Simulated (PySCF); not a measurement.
**NMR shielding calculation, with input and output: BPH4F2**

- system: BPH4F2, SMILES [BH3-][PH+](F)F
- method: GIAO B97-D/pcSseg-1 NMR shielding, non-relativistic, gas phase (PySCF 2.14.0)

The geometry comes from this level: GFN2-xTB. Figures and captions count atoms from 1; the log counts them from 0 in places.

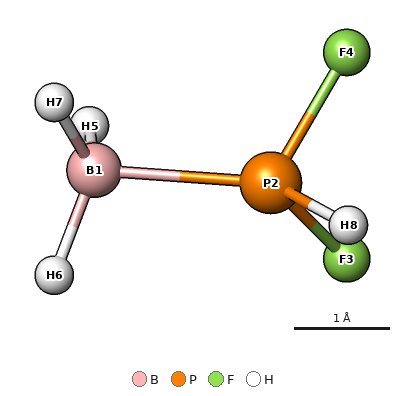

The structure as given in the input (ball-and-stick view, seen at a tilt; atoms are numbered from 1 in the order of the input). Bond lengths as drawn: B–H 1.18 to 1.19 Å, B–P 1.89 Å, F–P 1.60 Å and H–P 1.40 Å.

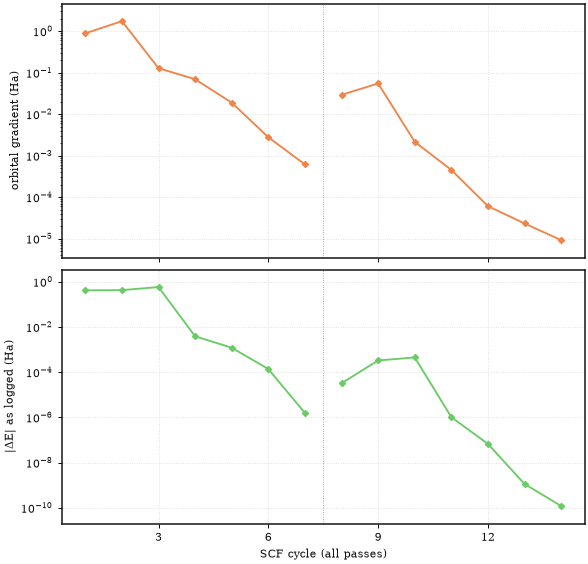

Convergence of the self-consistent field: orbital gradient and size of the energy change against the SCF cycle. The dotted line marks the change from a coarse to the final integration grid. The first 7 cycles use a coarse grid, the final grid takes over at cycle 8, and the field converges after 14 cycles in all.

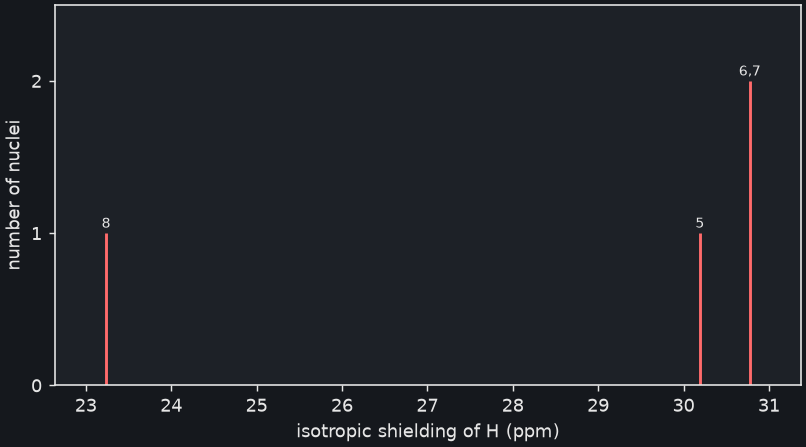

Isotropic shieldings of the hydrogen nuclei in this fixed geometry, labelled by atom number; shielding grows to the right, so chemical shift grows to the left. The least shielded is H8 (23.2 ppm), the most shielded H7 (30.8 ppm).

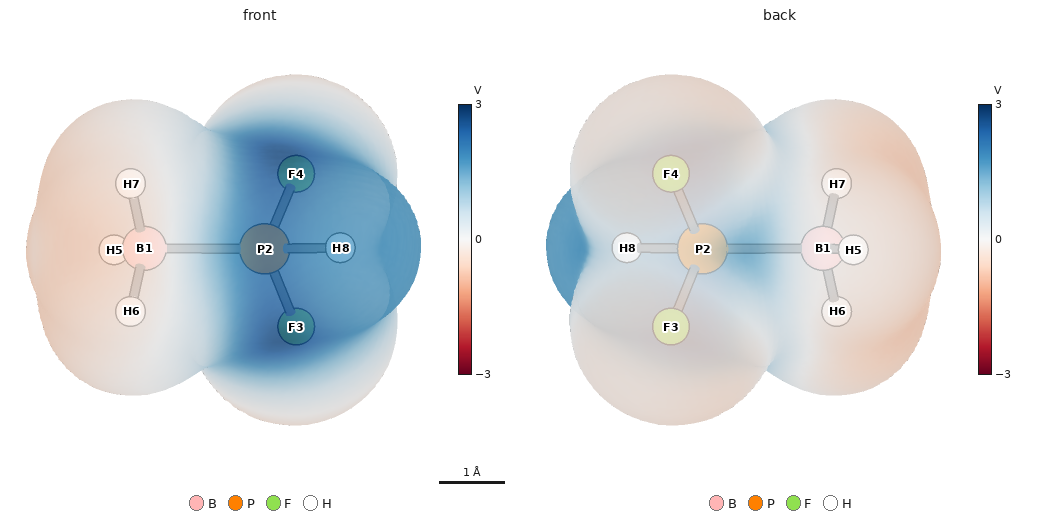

The molecular electrostatic potential painted on the density surface at 0.002 e/bohr³, seen at a tilt and from behind; the colour scale runs from red (negative) to blue (positive). A positive charge is drawn to the negative regions and a negative charge to the positive ones. Its dipole moment is 2.67 D.

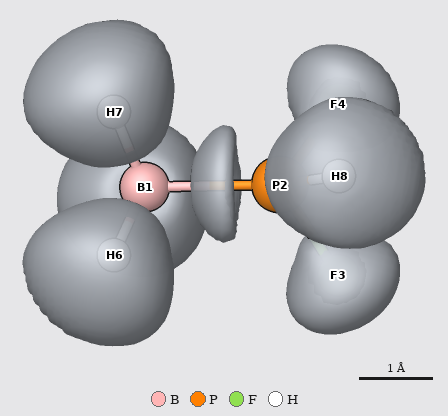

Isosurface of the ELF at 0.75 (grey), seen face on. Core shells and regions of very low density are left out. Values along the shortest contacts: P–F (1.60 Å): the ELF peaks at about 0.80 between the atoms, which marks a polar covalent bond. B–P (1.89 Å): the ELF peaks at about 0.95 between the atoms (localised, shared-pair bonding).

The input and output of the run follow.

### Input
```
{"job": {"kind": "nmr", "xc": "B97-D", "basis": "pcSseg-1", "pop": true}, "charge": 0, "multiplicity": 1}
B     -1.111615    -0.169781    -0.009641
P      0.751510     0.101425     0.162952
F      1.643020    -0.877122    -0.738491
F      1.284458     1.447238    -0.522410
H     -1.281287    -0.085962    -1.183130
H     -1.323378    -1.248611     0.431985
H     -1.623466     0.697382     0.614704
H      1.669816     0.144843     1.219465
```

The first line tells a small driver script what to run in PySCF; the rest is the geometry in Å.

Run as:
```bash
OMP_NUM_THREADS=1 python <driver script> task.json out
```

### Log
```
coarse grid: 7368 points
cycle   1  E = -567.9934216366  dE =  4.142e-01  |g| = 8.845e-01  |ddm| = 2.480e+00
cycle   2  E = -567.5697232602  dE =  4.237e-01  |g| = 1.741e+00  |ddm| = 2.093e+00
cycle   3  E = -568.1495795450  dE = -5.799e-01  |g| = 1.281e-01  |ddm| = 1.462e+00
cycle   4  E = -568.1534247984  dE = -3.845e-03  |g| = 6.945e-02  |ddm| = 2.055e-01
cycle   5  E = -568.1546259251  dE = -1.201e-03  |g| = 1.890e-02  |ddm| = 9.276e-02
cycle   6  E = -568.1547631207  dE = -1.372e-04  |g| = 2.775e-03  |ddm| = 2.924e-02
cycle   7  E = -568.1547646815  dE = -1.561e-06  |g| = 6.139e-04  |ddm| = 3.263e-03
final grid: 67832 points
cycle   8  E = -568.1727751558  dE =  3.225e-05  |g| = 2.920e-02  |ddm| = 3.180e-02
cycle   9  E = -568.1724471070  dE =  3.280e-04  |g| = 5.489e-02  |ddm| = 4.973e-02
cycle  10  E = -568.1728938971  dE = -4.468e-04  |g| = 2.155e-03  |ddm| = 3.482e-02
cycle  11  E = -568.1728949166  dE = -1.020e-06  |g| = 4.514e-04  |ddm| = 2.479e-03
cycle  12  E = -568.1728949833  dE = -6.672e-08  |g| = 6.065e-05  |ddm| = 5.923e-04
cycle  13  E = -568.1728949845  dE = -1.127e-09  |g| = 2.318e-05  |ddm| = 1.111e-04
cycle  14  E = -568.1728949846  dE = -1.196e-10  |g| = 9.193e-06  |ddm| = 2.400e-05
converged SCF energy = -568.1728949846

GIAO shielding tensors (ppm)
atom      isotropic    diamagn.    paramagn.     s11        s22        s33       span
  0 B      142.825     193.955     -51.130    133.965    135.815    158.695     24.730
  1 P      106.849     962.336    -855.486    -59.188     68.363    311.373    370.561
  2 F      258.858     473.017    -214.158    107.514    278.782    390.279    282.765
  3 F      258.850     473.015    -214.165    107.517    278.778    390.256    282.739
  4 H       30.191      29.154       1.036     27.402     29.243     33.928      6.525
  5 H       30.776      29.230       1.546     28.208     29.564     34.556      6.348
  6 H       30.776      29.229       1.547     28.209     29.563     34.557      6.348
  7 H       23.237      27.441      -4.204     19.823     20.594     29.295      9.471
```

### Key numbers

| quantity | value |
| --- | --- |
| outcome | converged |
| total energy | −568.172895 hartree |
| HOMO | −8.16 eV |
| LUMO | −2.02 eV |
| dipole moment | 2.67 D |
| isotropic shielding, B | 142.8 ppm |
| isotropic shielding, P | 106.8 ppm |
| isotropic shielding, F | 258.9 ppm |
| isotropic shielding, H | 23.2 to 30.8 ppm |
| hardware | 1 CPU thread, shared host |
| wall time | 7.7 s |
| peak memory | 0.38 GiB |

### Remarks

Settings chosen away from the usual ones: B97-D/pcSseg-1.

Hardware: one thread of Arm Neoverse V2. The machine was shared with other jobs.
